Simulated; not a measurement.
# 79SiO₂–21P₂O₅ (mol %) glass: pair distribution functions

A 79SiO₂–21P₂O₅ (mol %) glass at 2.27 g/cm³. 108 atoms were melted at 5000 K with the pair potential of Pedone and co-workers (2006) and cooled to 300 K at 50 K/ps. After that the atoms were relaxed with PBE in the fixed cell. The density was set from the start. At this density PBE finds a pressure of −3.6 GPa: the cell would rather shrink. g(r) compares the number of pairs at each distance with that of a uniform spread of atoms, here smoothed by 0.07 Å.

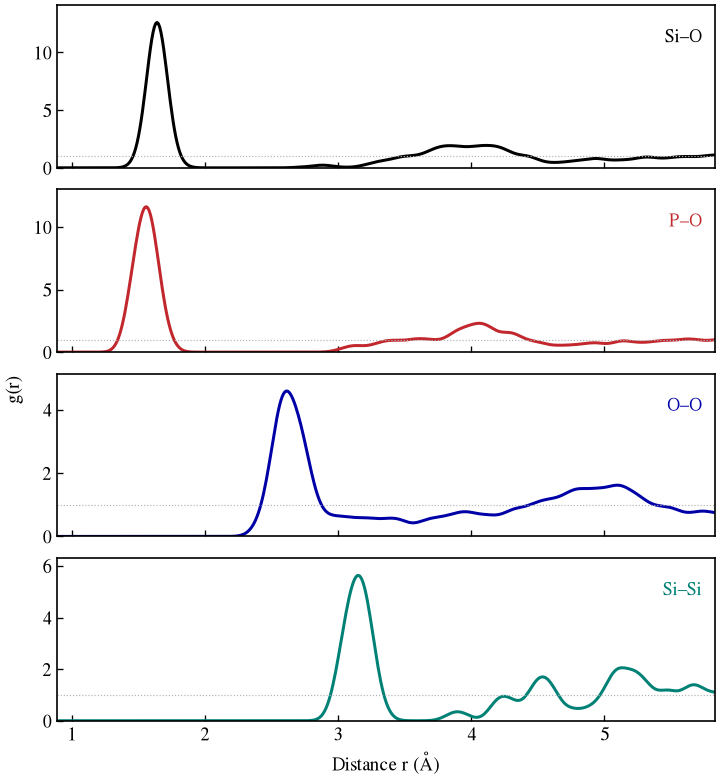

The Si–O bonds average 1.65 Å, with a spread of 0.04 Å, and no Si–O pair lies between 1.80 and 2.74 Å, so neighbours can be counted without a choice of cutoff: every Si atom has four. The P–O bonds average 1.57 Å, with a spread of 0.06 Å, and no P–O pair lies between 1.71 and 3.02 Å, so neighbours can be counted without a choice of cutoff: every P atom has four. Beyond 5.8 Å, half the width of the box, the cell's own copies would show.

Values given without a source come from calculations.

The run (relaxation of atoms, PBE, Si11P6O37, 108 atoms, k-mesh 1×1×1, cutoff 420 eV) took 20 min on 4 threads of Intel Xeon at 2.50GHz (Skylake/Cascade Lake), shared host.
